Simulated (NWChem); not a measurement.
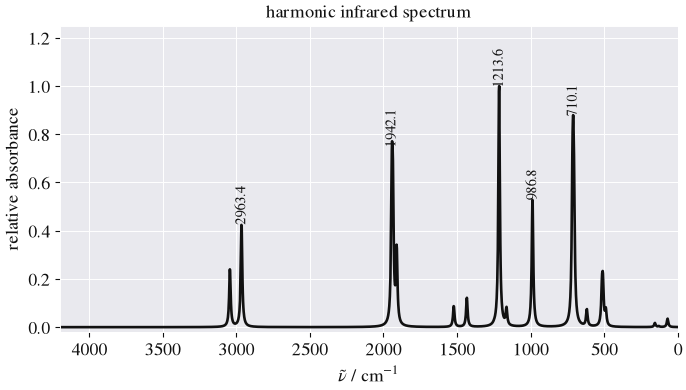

Unscaled harmonic wavenumbers and double-harmonic intensities, B3LYP/def2-SVP in NWChem, at a geometry relaxed at this level, isolated molecule. Modes within 2 cm⁻¹ of each other count as one line, with their intensities summed. Lorentzian lines of 12 cm⁻¹ full width. Close modes add up in the curve.

Question: Whose IR spectrum is this?
A. CH₅FOSn, SMILES FC[O][SnH3], singlet
B. CH₆FNSi, SMILES N[C@H](F)[SiH3]

Answer: A. It has its most intense lines at 1213.6, 1942.1 and 986.8 cm⁻¹.

Caveats: core potentials past krypton; double-zeta basis; one conformer of a flexible molecule.

Of two timed runs behind this, the shorter needed 9.5 min of wall time and the longer 12 min, on one thread of Intel Xeon 6975P-C (Granite Rapids) or Intel Xeon Platinum 8259CL (Skylake/Cascade Lake). Shared hosts.
